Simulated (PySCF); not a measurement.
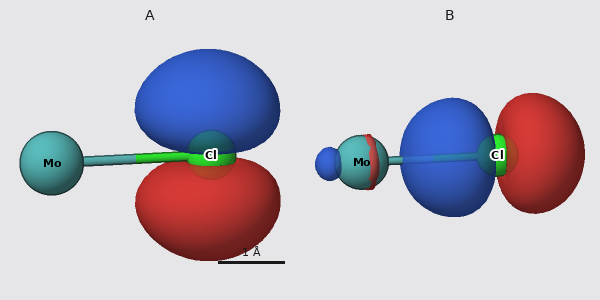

MoCl (charge −1, septet). Two frontier β-spin orbitals, each drawn at the value that holds 80 % of its norm (red and blue are the two phases), in no order; of a degenerate pair one member is drawn.

Core potentials replace the inner electrons of Mo.

These are results of PySCF, PBE0/def2-TZVPPD, non-relativistic Hamiltonian with scalar-relativistic core potentials where named, at a bond length of 2.523 Å, not measurements.

### Name the orbitals and rank them from lowest to highest energy.

Orbital B: σ, occupied in this spin, −3.95 eV; mainly on Cl (90 %).
Orbital A: π, occupied in this spin, −3.27 eV; mainly on Cl (100 %).
